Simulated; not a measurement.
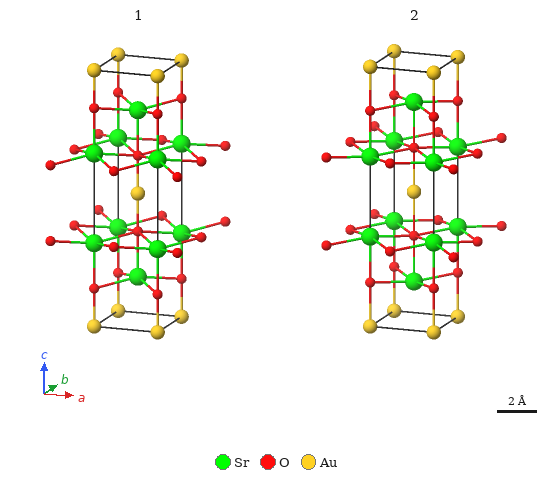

Two geometries of a crystal of Sr2AuO2 (a generated structure, set up in I4/mmm), drawn at one scale. One is the start of a relaxation, the other its converged end. The picture is a ball-and-stick view of the conventional cell (2 times the calculation's cell), seen slightly off an axis. Lengths and directions refer to the drawn axes.

All numbers below come from DFT, PAW plane waves, PBEsol. Set-up: plane-wave cutoff 420 eV; k-point mesh 7 × 7 × 7; occupations fermi dirac; smearing width 0.05 eV; no spin polarisation; cell and atoms relaxed; at most 80 steps.

**Which one is relaxed?**

Structure 2 is the relaxed one. The start is a swapped structure. The largest moves relative to the cell, 0.30 Å, are those of O atoms. Largest moves by element: O 0.30 Å, Sr 0.29 Å. Au stays in place. The drawn cell changes as follows: a = b 3.554 → 3.562 Å (+0.2 %), c 13.850 → 14.036 Å (+1.3 %); the volume changes by +1.8 %. Near-neighbour distances that change, for instance: Sr–Sr 3.261 → 3.685 Å, Au–O 2.050 → 2.378 Å, O–Sr 2.451 → 2.476 Å, O–Sr 2.541 → 2.528 Å. Bond angles that change, for instance: O–Sr–O 98.5° → 85.2°, Sr–O–Sr 81.5° → 94.8°, Sr–O–Au 98.5° → 85.2°. The space group stays I4/mmm (No. 139). Over 8 accepted moves (10 points after the start) the energy falls by 310 meV per atom. The largest force component goes from 2.6 to 0.00092 eV/Å. The pressure goes from 2.98 to 0.01 GPa. The SCF was repeated twice at an unchanged geometry on a basis and grid sized afresh for the cell, which shifted the energy by 0.6 meV per atom at most.

Timing: the run behind this (5 atoms in its input) took 96 s on 2 threads of AMD EPYC 7R43 (Zen 3). Command: `dft run input.yaml --threads 2 --pin off --max-ram 3584MiB --backend cpu --events-out ev --progress --plain --runs-dir out`. The host was shared with other jobs. The program was a development build.
